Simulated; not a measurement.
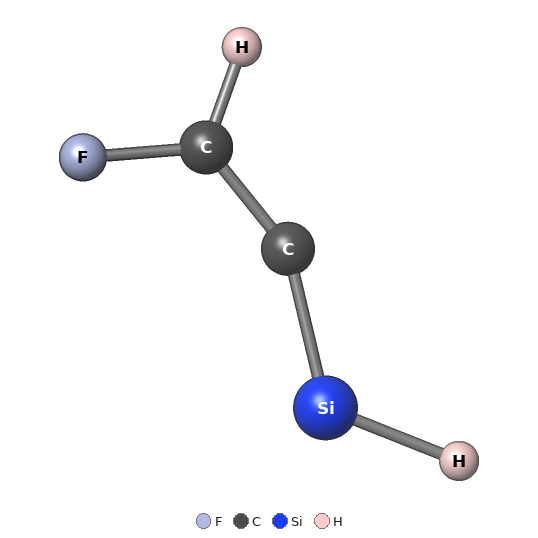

All atoms lie in one plane, which faces the viewer. The species has charge +1 and is a spin singlet. Computed geometry: PBE-D4/def2-SVP optimisation. No frequency run is at hand to confirm it as a minimum.

Question: Which symmetry elements does this geometry have?

Answer: It has 1 mirror plane, so the point group is Cs. The group has 2 operations. The geometry is achiral, and symmetry allows a dipole moment.

Cost: the run behind this (6 atoms in its input) took 8.5 s (wall time) on 2 threads of Intel Xeon Platinum 8488C. The host was shared, so the time is rough. The program was a development build.
